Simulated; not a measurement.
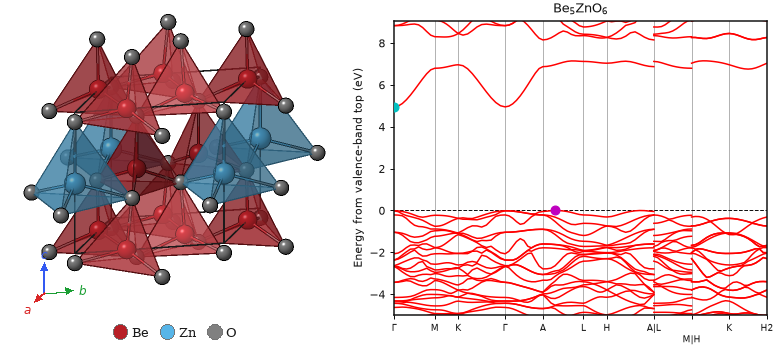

Band structure of Be5ZnO6, space group P31m (No. 157), 12 atoms in the cell, beside the structure. Method: DFT PBE, scalar-relativistic, plane waves, PAW, no spin polarisation, 6×6×6 k mesh, 420 eV cutoff, Gaussian smearing of 0.02 eV. Energies are counted from the top of the valence band.

The bands leave a gap. The gap along this path is 4.95 eV, from the valence-band top between A and L to the conduction-band bottom at Γ; the smallest direct gap, at Γ, is only slightly larger at 4.96 eV. The top valence band spans 0.6 eV and the lowest conduction band 2.2 eV. The direct gaps are 7.34 eV at K, 7.34 eV at L and 7.35 eV at H2.

The structure is an invented one, so it need not be a known or stable phase.

Timing: the PBE single point behind this (12 atoms in its input) took 2.2 min of wall time on one thread of Intel Xeon at 2.5 GHz (Skylake/Cascade Lake), with a peak memory of 0.6 GiB. The host was shared, so the time is rough. The program was a development build.
